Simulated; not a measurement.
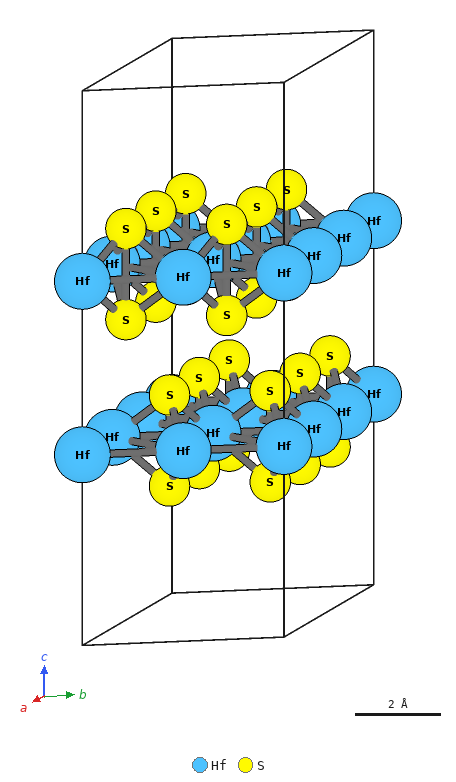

Figure 1. The structure (ball-and-stick view of the 3 × 2 repeat of the cell, with the vacuum cut short, seen slightly off an axis). Near neighbours in the crystal (not all of them lie inside the picture): Hf has 6 Hf at 2.46 Å and 6 S at 1.79 to 1.80 Å; S has 3 Hf at 1.79 to 1.80 Å and 1 S at 2.20 Å.

Single-point calculation of HfS₂

The run: single-point calculation of HfS₂ (slab, 6 atoms in the cell). Method and program: DFT, PBE, dispersion d3bj, plane waves, PAW, no spin polarisation.

Some settings of this run were made unusual or wrong on purpose.

**The input**
```yaml
crystal:
  lattice:
    - [2.45895884, 0.0, 0.0]
    - [-1.22947942, 2.12952082, 0.0]
    - [0.0, 0.0, 16.64592397]
  atoms:
    - { symbol: Hf, position: [0.0, 0.0, 0.2553062898] }
    - { symbol: S, position: [0.3333333333, 0.6666666667, 0.3211247564] }
    - { symbol: S, position: [0.3333333333, 0.6666666667, 0.1892355153] }
    - { symbol: Hf, position: [1.0, 2.0, 0.5067117547] }
    - { symbol: S, position: [0.6666666667, 1.3333333333, 0.5727812957] }
    - { symbol: S, position: [0.6666666667, 1.3333333333, 0.4408976501] }
basis:
  ecutwfc: 420
kpoints:
  mp_grid: { grid: [9, 9, 1] }
hamiltonian:
  xc: pbe
  dispersion: d3bj
scf:
  occupations: { method: gaussian, width: 0.05 }
  max_iter: 50
output:
  forces: true
  eigenvalues: true
efield:
  axis: 3
  dipole_correction: true
  ramp_width: 0.04
```

Run as:
```bash
dft run input.yaml --threads 1 --pin off --max-ram 3072MiB --backend cpu --events-out ev --progress --plain --runs-dir out
```

**Log**
```
Engine: dft, x86_64-unknown-linux-gnu
Pseudopotentials: kind: paw
Pseudopotential: Hf, paw, valence charge 26, recommended cutoff 420 eV (normal), Hf.paw
Pseudopotential: S, paw, valence charge 6, recommended cutoff 420 eV (normal), S.paw
Functional definition: PBE
  parameter kappa = 0.804
  parameter beta = 0.06672455060314922
  exchange = pbe_x(kappa = kappa, mu = beta*pi^2/3)
  correlation = pbe_c(beta = beta)
Crystal: 6 atoms, lattice volume = 87.165 Å³
Basis set: ecut = 420 eV, 1645 PW (Γ), exchange–correlation on 36×36×240 points (8 copies of the dense FFT grid, shifted against one another)
Bands: 46, of which v1, the nominal top of the filled ones, is band 38 counted from 1 (37 counted from 0)
Symmetry: 6 space group operations
Space group: P3m1 (ITA 156), of the structure as read, at distance tolerance 4.4e-5 Å
k-points: 12 of 81 (time reversal used)
Non-local potential: Hf, projectors of the file, l = 0: 3, l = 1: 2, l = 2: 2, l = 3: 3
Non-local potential: S, projectors of the file, l = 0: 2, l = 1: 2, l = 2: 2
PAW form: soft (Blöchl's): semilocal exchange-correlation on the pseudo side does not see the compensation charge
PAW one-centre angular grid: Hf, 590 points (default); XC on 64 Gauss nodes
PAW one-centre angular grid: S, 110 points (default); XC on 64 Gauss nodes
Initial density: superposition of atomic densities (neutral atoms: chi_scale 0, normalization atom), corrected by the library's trained network
Initial wavefunctions: pseudopotential atomic-orbital guess
Functional: x = pbe(κ = 0.804, μ = 0.2195149727645171), c = pbe(β = 0.06672455060314922)
SCF iter   1: F=—  HF=-34993.505887 eV  |F-HF|=—  |Δ(HF+E_count)|=         —  Δρ=1.33e-1  dr2=3.14e2  ethr=1.77e-3  p=-0.000 e·Å  D=-8.31e-4 V/Å  ΔV_dip=0.01 eV  dr2_dipole=3.01e-3  V_vac-E_F(+/−)=-1.45/-1.48 eV  ⟨swp⟩=10.9  Hψ=3698  notcnv=0  defer=6
efield: sawtooth ramp at fractional position 0.8610 (placed from the atoms, in the widest stretch of the axis that holds none; the zero of the levels goes with the place), width 0.0400; the density the first Hamiltonian is built on has a dipole p = -0.000 e·Å; the dipole correction subtracts the counter field D = -8.31e-4 V/Å, which shifts the + side's vacuum level by +0.01 eV against the − side's; the planar-averaged density in the ramp window peaks in size at 2.6e-3 e/Å³
preconditioner: auto → LDOS  [insulator: Δε(μ)=0.095 eV  Ē_g=16.254 eV  σ=0.050 eV  W_gap=0.61  n_scr=14 (ndim 8)  ℏωp=33.7 eV  f_vac=0.460  D(μ)=4.76/eV (n_scr^D=46)  ε∞_Penn≈5.3  β→1.0]
SCF iter   2: F=—  HF=-34981.706602 eV  |F-HF|=—  |Δ(HF+E_count)|=    1.18e1  Δρ=8.19e-2  dr2=3.35e1  ethr=1.77e-3  p=-0.008 e·Å  D=-1.63e-2 V/Å  ΔV_dip=0.27 eV  dr2_dipole=1.89e-1  V_vac-E_F(+/−)=0.27/0.12 eV  ⟨swp⟩=7.8  Hψ=2260  notcnv=0  defer=32
SCF iter   3: F=—  HF=-34980.269328 eV  |F-HF|=—  |Δ(HF+E_count)|=    1.44e0  Δρ=6.91e-2  dr2=9.06e0  ethr=1.77e-3  p=-0.003 e·Å  D=-6.15e-3 V/Å  ΔV_dip=0.10 eV  dr2_dipole=1.21e-1  V_vac-E_F(+/−)=0.97/0.89 eV  ⟨swp⟩=7.4  Hψ=2211  notcnv=0  defer=30
SCF iter   4: F=—  HF=-34977.674618 eV  |F-HF|=—  |Δ(HF+E_count)|=    2.59e0  Δρ=1.24e-2  dr2=3.18e-1  ethr=1.77e-3  p=0.003 e·Å  D=7.15e-3 V/Å  ΔV_dip=-0.12 eV  dr2_dipole=1.15e-2  V_vac-E_F(+/−)=3.95/4.12 eV  ⟨swp⟩=7.2  Hψ=1860  notcnv=0  defer=25
SCF iter   5: F=—  HF=-34977.677959 eV  |F-HF|=—  |Δ(HF+E_count)|=   3.34e-3  Δρ=5.71e-3  dr2=8.32e-2  ethr=4.19e-4  p=0.002 e·Å  D=5.18e-3 V/Å  ΔV_dip=-0.09 eV  dr2_dipole=4.34e-3  V_vac-E_F(+/−)=3.17/3.27 eV  ⟨swp⟩=4.8  Hψ=1242  notcnv=0  defer=27
SCF iter   6: F=—  HF=-34977.712085 eV  |F-HF|=—  |Δ(HF+E_count)|=   3.41e-2  Δρ=4.88e-3  dr2=7.09e-2  ethr=1.09e-4  p=-0.000 e·Å  D=-3.56e-4 V/Å  ΔV_dip=0.01 eV  dr2_dipole=6.34e-3  V_vac-E_F(+/−)=3.20/3.19 eV  ⟨swp⟩=6.3  Hψ=1730  notcnv=0  defer=29
SCF iter   7: F=—  HF=-34977.690707 eV  |F-HF|=—  |Δ(HF+E_count)|=   2.14e-2  Δρ=2.09e-3  dr2=3.30e-2  ethr=9.33e-5  p=-0.000 e·Å  D=-7.40e-5 V/Å  ΔV_dip=0.00 eV  dr2_dipole=5.58e-3  V_vac-E_F(+/−)=3.39/3.38 eV  ⟨swp⟩=3.8  Hψ=1170  notcnv=0  defer=30
SCF iter   8: F=—  HF=-34977.679950 eV  |F-HF|=—  |Δ(HF+E_count)|=   1.08e-2  Δρ=1.23e-3  dr2=1.30e-2  ethr=4.34e-5  p=-0.001 e·Å  D=-1.22e-3 V/Å  ΔV_dip=0.02 eV  dr2_dipole=2.60e-5  V_vac-E_F(+/−)=4.50/4.48 eV  ⟨swp⟩=6.3  Hψ=1069  notcnv=0  defer=31
SCF iter   9: F=—  HF=-34977.679156 eV  |F-HF|=—  |Δ(HF+E_count)|=   7.94e-4  Δρ=4.40e-4  dr2=1.89e-3  ethr=1.71e-5  p=-0.001 e·Å  D=-1.08e-3 V/Å  ΔV_dip=0.02 eV  dr2_dipole=3.82e-5  V_vac-E_F(+/−)=4.58/4.56 eV  ⟨swp⟩=2.8  Hψ=802  notcnv=0  defer=32
SCF iter  10: F=—  HF=-34977.678932 eV  |F-HF|=—  |Δ(HF+E_count)|=   2.24e-4  Δρ=1.16e-4  dr2=5.61e-5  ethr=2.48e-6  p=-0.000 e·Å  D=-2.94e-4 V/Å  ΔV_dip=0.00 eV  dr2_dipole=3.05e-6  V_vac-E_F(+/−)=4.47/4.46 eV  ⟨swp⟩=3.7  Hψ=1017  notcnv=0  defer=32
SCF iter  11: F=—  HF=-34977.678880 eV  |F-HF|=—  |Δ(HF+E_count)|=   5.19e-5  Δρ=1.04e-4  dr2=2.06e-5  ethr=7.38e-8  p=-0.000 e·Å  D=-1.42e-4 V/Å  ΔV_dip=0.00 eV  dr2_dipole=5.49e-7  V_vac-E_F(+/−)=4.43/4.43 eV  ⟨swp⟩=3.2  Hψ=1293  notcnv=0  defer=32
SCF iter  12: F=—  HF=-34977.678879 eV  |F-HF|=—  |Δ(HF+E_count)|=   1.25e-6  Δρ=4.71e-5  dr2=8.37e-6  ethr=2.72e-8  p=0.000 e·Å  D=2.03e-5 V/Å  ΔV_dip=-0.00 eV  dr2_dipole=3.94e-6  V_vac-E_F(+/−)=4.42/4.42 eV  ⟨swp⟩=3.2  Hψ=1134  notcnv=0  defer=32
SCF iter  13: F=—  HF=-34977.678877 eV  |F-HF|=—  |Δ(HF+E_count)|=   1.53e-6  Δρ=2.14e-5  dr2=1.86e-6  ethr=1.10e-8  p=0.000 e·Å  D=6.97e-5 V/Å  ΔV_dip=-0.00 eV  dr2_dipole=1.54e-6  V_vac-E_F(+/−)=4.42/4.42 eV  ⟨swp⟩=2.9  Hψ=1023  notcnv=0  defer=32
SCF iter  14: F=—  HF=-34977.678879 eV  |F-HF|=—  |Δ(HF+E_count)|=   1.35e-6  Δρ=9.95e-6  dr2=1.03e-6  ethr=2.45e-9  p=0.000 e·Å  D=3.76e-5 V/Å  ΔV_dip=-0.00 eV  dr2_dipole=7.91e-7  V_vac-E_F(+/−)=4.42/4.42 eV  ⟨swp⟩=2.8  Hψ=864  notcnv=0  defer=32
SCF iter  15: F=—  HF=-34977.678879 eV  |F-HF|=—  |Δ(HF+E_count)|=   1.15e-8  Δρ=6.58e-6  dr2=2.57e-7  ethr=1.35e-9  p=0.000 e·Å  D=1.74e-5 V/Å  ΔV_dip=-0.00 eV  dr2_dipole=1.54e-7  V_vac-E_F(+/−)=4.42/4.42 eV  ⟨swp⟩=2.0  Hψ=572  notcnv=0  defer=32
SCF iter  16: F=-34977.678878 eV  HF=-34977.678879 eV  |F-HF|=9.91e-8  |Δ(HF+E_count)|=   4.02e-8  Δρ=7.09e-6  dr2=6.05e-8  ethr=1.32e-10  p=0.000 e·Å  D=3.23e-6 V/Å  ΔV_dip=-0.00 eV  dr2_dipole=6.11e-10  V_vac-E_F(+/−)=4.42/4.42 eV  ⟨swp⟩=24.6  Hψ=5282  notcnv=0
WARN: efield: at this solve's end the planar-averaged density reaches 7.17e-5 e/Å³ inside the ramp window [0.8009, 0.9611] (bound 1e-5 e/Å³); the window's nearer edge stands 3.80 Å from this solve's nearest atom along the axis. Its work functions, free energy, forces, stress, dipole, levels and responses can be off, and this figure does not tell by how much. A short vacuum, a low `basis.ecutwfc` or `basis.ecutrho_ratio` and negative occupations (`scf.occupations.method`) can put density there. See the manual's quickstart, § The vacuum guard
SCF 1 converged in 16 iterations: F = -34977.678878 eV  dr2 = 6.05e-8
  greatest PAW one-centre occupation: 0.996 electrons in one spin orbital (limit 2), on the Hf atom at site 0 (counted from 0), in its partial waves of l = 0
```

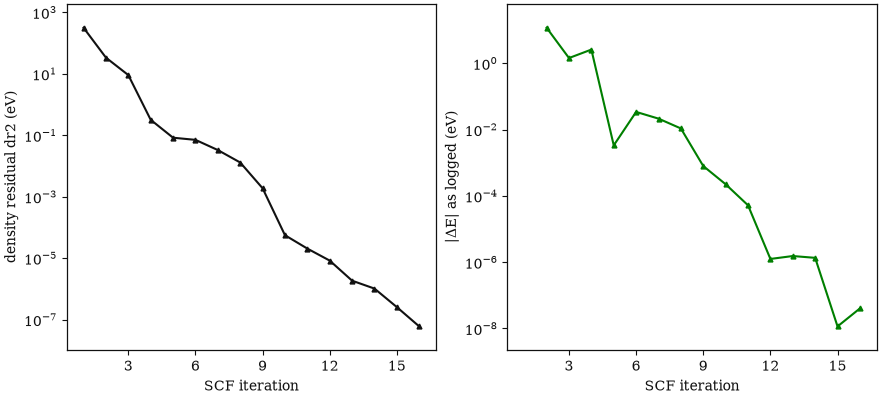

Figure 2. Convergence of the self-consistent field: density residual dr2 and size of the energy change against the SCF iteration. The residual falls at every step.

```
SCF converged after 16 iterations
Free energy (F): -34977.678878 eV
Harris-Foulkes:  -34977.678879 eV  (|F-HF|=9.91e-8)
Internal energy: -34977.673584 eV  (E = F + TS)
E sigma→0 (E₀):  -34977.676231 eV
Entropy (-TS):   -0.005295 eV (-0.882 meV/atom)
Fermi energy:    16.495546 eV
Dipole field:    D = -0.000047 V/Å  (p = -0.000023 e·Å, saw-weighted, corrected)
Work function:   Φ+ = 4.4170 eV   Φ− = 4.4165 eV
Levels:          The Fermi level and band energies are counted from a zero that moves with the ramp; work functions are not
Vacuum region:   at the solve's end the planar-averaged density reaches 7.17e-5 e/Å³ inside the ramp window [0.8009, 0.9611] (bound 1e-5 e/Å³)
--- Per-component energies (eV) ---
  E_band       = -34.323120
  E_kinetic    = 1625.007273
  E_local      = -90967.120902  (includes V_loc(G=0)·N_el)
  E_nonlocal   = -2325.415856
  E_hartree    = 44998.746023
  E_xc         = -1090.929808
  E_vxc        = -1016.631921  (∫ρ·V_xc dr)
  E_paw        = -16339.897472  (= ΣΔE_a)
  E_vpaw       = 2652.291166  (= ΣTr[D̂ρ^β])
  E_aug_tail   = 0.000003  (compensation charges beyond the density's cutoff)
  E_efield     = 0.000000  (sawtooth field / dipole correction)
  E_vefield    = 0.000000  (∫n·V_field dr)
  E_ewald      = 29126.593738
  E_disp       = -4.656580  (pairwise vdW)
  E_smearing   = -0.005295  (= −TS)
  E_closure    = 0.000000  (closes the sum)
  Σ components = -34977.678878   (vs F -34977.678878, Δ=0.00e0)
--- Forces (eV/Å), atoms counted from 1 ---
  atom   1  Hf     0.00000000    -0.00000000     0.00898800
  atom   2  S      0.00000000    -0.00000000    39.60738593
  atom   3  S     -0.00000000    -0.00000000   -42.58242190
  atom   4  Hf     0.00000000     0.00000000    -0.00662453
  atom   5  S      0.00000000     0.00000000    42.58453259
  atom   6  S     -0.00000000     0.00000000   -39.61219978
  max |Σ_I F_I| component: 3.40e-4 eV/Å
--- Band table (eV; the first three rows and the last of 12) ---
  k-point 0: bands = ["-47.3502", "-47.3492", "-19.3668", "-19.2811", "-14.3374", "-14.3374", "-14.3362", "-14.3362", "-4.6155", "-2.7305", "0.2558", "2.3064", "2.3859", "3.5825", "3.5825", "3.5862", "3.5862", "3.7121", "3.7490", "4.2353", "4.2353", "4.2381", "4.2381", "4.3156", "4.6455", "4.6458", "4.8025", "5.7543", "9.1152", "9.1152", "9.1751", "9.1751", "13.5587", "13.5587", "13.6793", "13.6793", "15.3274", "15.8487", "15.8751", "20.3510", "20.4886", "20.4886", "20.8775", "21.5406", "21.5406", "22.5174"]
  k-point 1: bands = ["-47.2311", "-47.2302", "-19.1664", "-19.0850", "-15.5151", "-15.5082", "-14.5540", "-14.5527", "-3.9551", "-1.8036", "0.6882", "2.4546", "2.4666", "3.3021", "3.4971", "3.6289", "3.6331", "3.7756", "3.8021", "4.1372", "4.1390", "4.2183", "4.2214", "4.3971", "4.5026", "4.5034", "5.3305", "6.0719", "8.7555", "8.8167", "10.1048", "10.1821", "11.1210", "12.0790", "12.6779", "12.9135", "15.6188", "16.6462", "16.8689", "19.6424", "20.5800", "21.2712", "21.5052", "21.7016", "22.2344", "22.5119"]
  k-point 2: bands = ["-46.9182", "-46.9173", "-18.6231", "-18.5535", "-17.8684", "-17.8596", "-15.0693", "-15.0677", "-2.6496", "-0.1814", "0.9242", "2.0726", "2.5198", "2.9234", "3.4951", "3.7578", "3.7630", "3.7770", "3.8860", "4.0530", "4.0606", "4.1478", "4.1505", "4.3223", "4.3252", "4.3498", "5.5733", "5.9513", "8.5225", "9.8342", "9.9781", "10.9763", "11.1087", "11.4511", "12.6282", "12.7460", "14.3772", "16.1037", "16.3796", "18.1869", "19.7093", "21.1030", "21.1536", "21.7932", "22.8865", "23.3455"]
  k-point 11: bands = ["-46.0940", "-46.0934", "-20.4379", "-20.4370", "-18.7480", "-18.7473", "-17.0396", "-17.0146", "-0.5902", "-0.5899", "2.4527", "2.4530", "3.6525", "3.6527", "3.7549", "3.7697", "3.8389", "3.8391", "4.1866", "4.1869", "4.2227", "4.2419", "4.4158", "4.4168", "4.8014", "4.8016", "5.8929", "5.8931", "6.6377", "8.4336", "8.7904", "8.7905", "11.2911", "11.2914", "12.5428", "13.5848", "13.5850", "15.2893", "16.9187", "16.9190", "20.0688", "20.1975", "21.3139", "21.3140", "25.8142", "26.3618"]
```

**What the run reported**

| quantity | value |
| --- | --- |
| outcome | converged |
| electrons treated | 76 |
| free energy | −34977.6789 eV |
| Fermi energy | 16.496 eV |
| gap on the k-point mesh | none (metallic) |
| largest force (length of the vector) | 42.585 eV/Å |
| hardware | 1 thread of Intel Xeon (Granite Rapids), 32 GiB of memory available, shared host |
| wall time | 5.5 s |
| peak memory | 0.34 GiB |

**What went wrong**

A setting was made wrong on purpose: a lattice far too small (`crystal.lattice`). The atoms are squeezed together and the pressure is enormous. The run converged all the same; its numbers are those of the faulty input and shouldn't be used. Notes on the run: the density in the vacuum is higher than it should be, so vacuum levels may be off.
